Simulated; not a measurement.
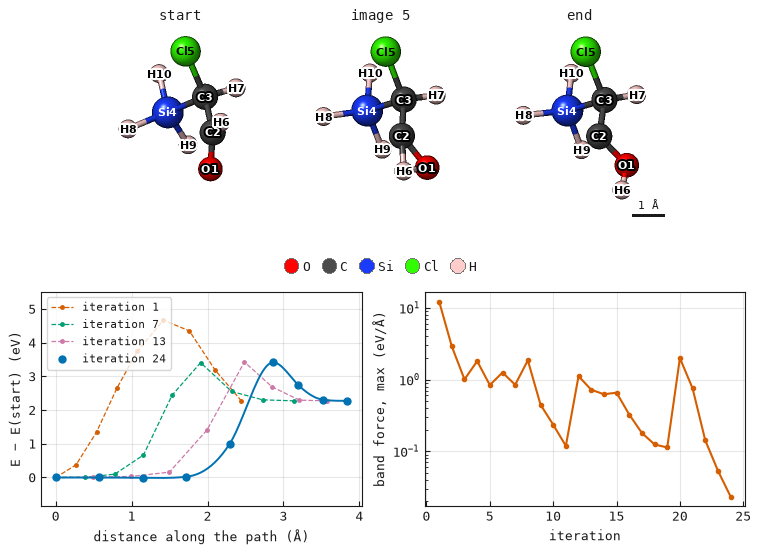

A search for the minimum-energy path of C2H5ClOSi by the nudged elastic band. Images are numbered from 0 (start) to 8 (end). The plot follows the band through its iterations. A ball-and-stick model, seen from a free direction.

These are results of an electronic-structure code, UKS PBE-D4/def2-SVP, not measurements. Set-up: 7 movable images; climbing image; force threshold 0.05 eV/Å; iteration limit 55; starting path through a guess of the saddle point.

> How did the profile develop, and is the result final?

The result is final at these settings. The band converged in 24 iterations. The largest component of the band force went from 12 to 0.023 eV/Å. The climbing image converged on the top of the path. Its vibrational analysis gives one imaginary mode (1793i cm⁻¹), as a transition state must have. The first iteration put the highest image at 4.67 eV. The energy climbs by 3.42 eV to image 5 and then falls by 1.14 eV, so the end point sits at +2.28 eV. Image 2 lies below both ends, at −0.01 eV, which points to an intermediate minimum that so few images don't resolve.

Wall times: PBE-D4/def2-SVP vibrational analysis, 79 s; PBE-D4/def2-SVP path search (10 atoms), 6.8 min. They ran on 2 threads of AMD EPYC 7R43 (Zen 3). The times give a sense of scale, and aren't a controlled comparison. The hosts were shared, so the times are rough. The program was a development build.
